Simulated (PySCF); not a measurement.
**C₆H₁₁Ga: excited-state calculation**

System: C₆H₁₁Ga.
Method: TDDFT KT2/6-311G**, vertical, gas phase, core orbitals frozen in the response (PySCF 2.14.0).

The geometry comes from this level: GFN2-xTB. It belongs to a series of runs on one base structure; here: KT2/6-311G**; 3 states.

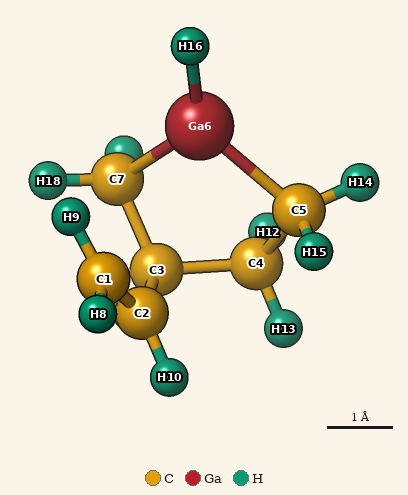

Fig. 1: The structure as given in the input (ball-and-stick view, seen at a tilt; atoms are numbered from 1 in the order of the input). Sticks mark near contacts. Bond lengths as drawn: C–C 1.33 to 1.56 Å, C–Ga 2.04 to 2.05 Å, C–H 1.08 to 1.10 Å and Ga–H 1.60 Å.

Input file:
```
{"job": {"kind": "uv", "xc": "KT2", "basis": "6-311G**", "nstates": 3, "ntriplets": 5, "tda": false}, "charge": 0, "multiplicity": 1}
C     -1.890537     0.688099     0.724030
C     -1.433188    -0.337098     0.019357
C     -0.297535    -0.313678    -0.954568
C      0.806723    -1.255118    -0.391155
C      1.294273    -0.782924     0.986372
Ga     1.051993     1.234849     0.731511
C      0.289450     1.086379    -1.159197
H     -2.694762     0.568403     1.432998
H     -1.555291     1.707365     0.567034
H     -1.863027    -1.320524     0.175601
H     -0.644768    -0.744168    -1.902748
H      1.640575    -1.242570    -1.098706
H      0.419969    -2.276836    -0.350791
H      2.307671    -1.144530     1.178237
H      0.654867    -1.188283     1.777453
H      1.357324     2.486816     1.684392
H      1.030565     1.044993    -1.964061
H     -0.483060     1.795143    -1.467417
```

The first line tells a small driver script what to run in PySCF; the rest is the geometry in Å.

Launched with:
```bash
OMP_NUM_THREADS=1 python <driver script> task.json out
```

The program's output:
```
coarse grid: 65688 points
cycle   1  E = -2172.3303082266  dE = -8.698e-01  |g| = 1.478e+00  |ddm| = 3.391e+00
cycle   2  E = -2171.9140706063  dE =  4.162e-01  |g| = 1.674e+00  |ddm| = 1.909e+00
cycle   3  E = -2172.4040531125  dE = -4.900e-01  |g| = 6.310e-01  |ddm| = 1.801e+00
cycle   4  E = -2172.4778827407  dE = -7.383e-02  |g| = 2.623e-01  |ddm| = 6.717e-01
cycle   5  E = -2172.4958808162  dE = -1.800e-02  |g| = 5.596e-02  |ddm| = 2.358e-01
cycle   6  E = -2172.4966001243  dE = -7.193e-04  |g| = 2.246e-02  |ddm| = 5.887e-02
cycle   7  E = -2172.4967337105  dE = -1.336e-04  |g| = 6.056e-03  |ddm| = 2.512e-02
cycle   8  E = -2172.4967428157  dE = -9.105e-06  |g| = 1.184e-03  |ddm| = 6.222e-03
final grid: 139632 points
cycle   9  E = -2172.4968251927  dE =  1.817e-07  |g| = 1.713e-03  |ddm| = 4.030e-03
cycle  10  E = -2172.4968240617  dE =  1.131e-06  |g| = 2.832e-03  |ddm| = 3.583e-03
cycle  11  E = -2172.4968257601  dE = -1.698e-06  |g| = 2.935e-04  |ddm| = 2.420e-03
cycle  12  E = -2172.4968257832  dE = -2.314e-08  |g| = 4.524e-05  |ddm| = 3.082e-04
cycle  13  E = -2172.4968257837  dE = -4.875e-10  |g| = 1.636e-05  |ddm| = 5.062e-05
```

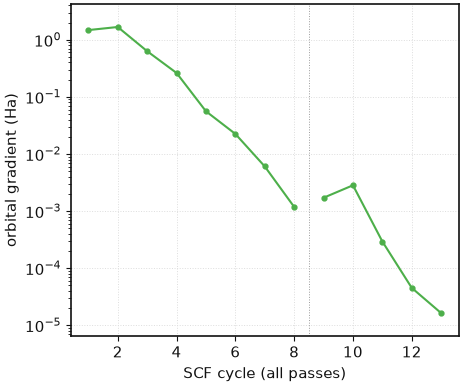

Fig. 2: Convergence of the self-consistent field: orbital gradient against the SCF cycle. The dotted line marks the change from a coarse to the final integration grid. The first 8 cycles use a coarse grid, the final grid takes over at cycle 9, and the field converges after 13 cycles in all.

```
converged SCF energy = -2172.4968257837

Static polarisability (au): isotropic 96.124, principal 84.922 92.914 110.534

Singlet excitations
state   eV       nm        f      main configurations
  1   4.0356    307.2   0.00009   H->L 1.00
  2   4.7833    259.2   0.00164   H-1->L 0.99
  3   5.0715    244.5   0.00173   H->L+1 0.96

Triplet excitations (Tamm-Dancoff, eV): 3.8040 4.4117 4.5393 4.9679 5.1707
```

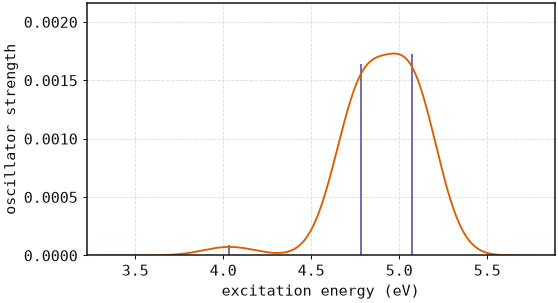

Fig. 3: Computed excitations as sticks (degenerate states added up, dark ones marked on the axis), with a Gaussian envelope of 0.35 eV full width at half maximum, scaled to the tallest. Of the 3 states the lowest lies at 4.04 eV (f = 0.000); the strongest line is at 5.07 eV, or 244 nm (f = 0.002).

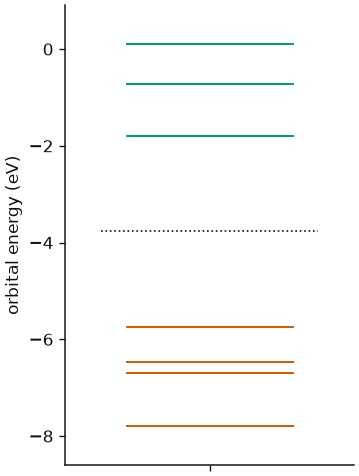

Fig. 4: Orbital energies near the frontier; the dotted line parts filled from empty levels, and levels within 0.02 eV of each other stand side by side. Highest filled −5.75 eV, lowest empty −1.80 eV, 3.95 eV apart.

Results in brief:

```csv
quantity,value
outcome,converged
total energy,−2172.496826 hartree
HOMO,−5.74 eV
LUMO,−1.80 eV
dipole moment,0.96 D
mean polarisability,96.12 a.u.
lowest singlet excitation,4.04 eV
hardware,"1 CPU thread, shared host"
wall time,79 s
peak memory,0.77 GiB
```

Notes:

Settings chosen away from the usual ones: KT2/6-311G**; 3 states. Spin–orbit coupling is left out, which matters for the heavy atoms.

Hardware: one thread of Arm Neoverse N1. The machine was shared with other jobs.
